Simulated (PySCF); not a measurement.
The calculation's input:

```
mol = gto.M(atom='''
Y     -0.00000     0.00000    -1.19757
O      1.25058    -0.00000     0.32988
O     -1.25058     0.00000     0.32988
C      0.78449    -0.00000     1.62229
C     -0.78449     0.00000     1.62229
O      1.44997    -0.00000     2.59186
O     -1.44997     0.00000     2.59186''',
    basis={'Y': 'def2-SVP', 'O': 'def2-SVP', 'C': 'def2-SVP'},
    ecp={'Y': 'def2-SVP'},
    charge=1, spin=0)
mf = dft.RKS(mol, xc='PBE0')
mf.grids.atom_grid = (75, 302)  # f atoms: at least (60, 302), unpruned
mf = mf.density_fit()  # Y def2-universal-JKFIT, O def2-universal-JKFIT, C def2-universal-JKFIT
mf.conv_tol = 1e-09; mf.max_cycle = 55
mf.kernel(dm0)
```

Command:

```sh
OMP_NUM_THREADS=2 python run.py
```

Core potentials replace the inner electrons of Y.

The calculation used RKS PBE0, Y def2-SVP with ECP28, O def2-SVP, C def2-SVP; non-relativistic Hamiltonian with scalar-relativistic core potentials where named; density fitting (PySCF).

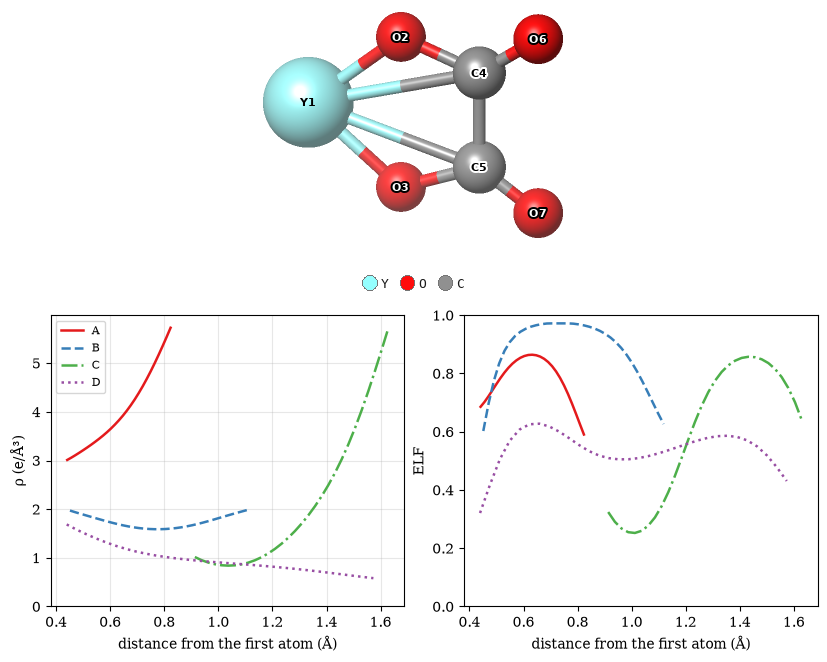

C2O4Y (charge +1). Electron density and electron localisation function along straight lines between neighbouring atoms. The curves leave out the atomic cores. The structure is drawn too.

Which curve belongs to which contact (C–C, C–O, C–Y and Y–O)? The first atom named is at distance zero.

Curve A: C–O (1.18 Å): the density is about 3.6 e/Å³ at the midpoint; the ELF peaks at about 0.85 between the atoms: a multiple bond. Curve B: C–C (1.57 Å): ρ at the midpoint is about 1.6 e/Å³; the ELF peaks at about 1 between the atoms (localised, covalent bonding). Curve C: Y–O (1.97 Å): ρ is about 0.87 e/Å³ halfway; the ELF peaks at about 0.85 in the valence shell of O, 0.5 Å from its nucleus, and drops to about 0.25 between the two atoms; a closed-shell, largely ionic contact. Curve D: C–Y (2.93 Å): ρ at the midpoint is about 0.66 e/Å³; the ELF is about 0.55 at the midpoint.

The PySCF run behind this (7 atoms in its input) took 54 s (wall time) on 2 threads of Arm Neoverse V2. The host was shared, so the time is rough.
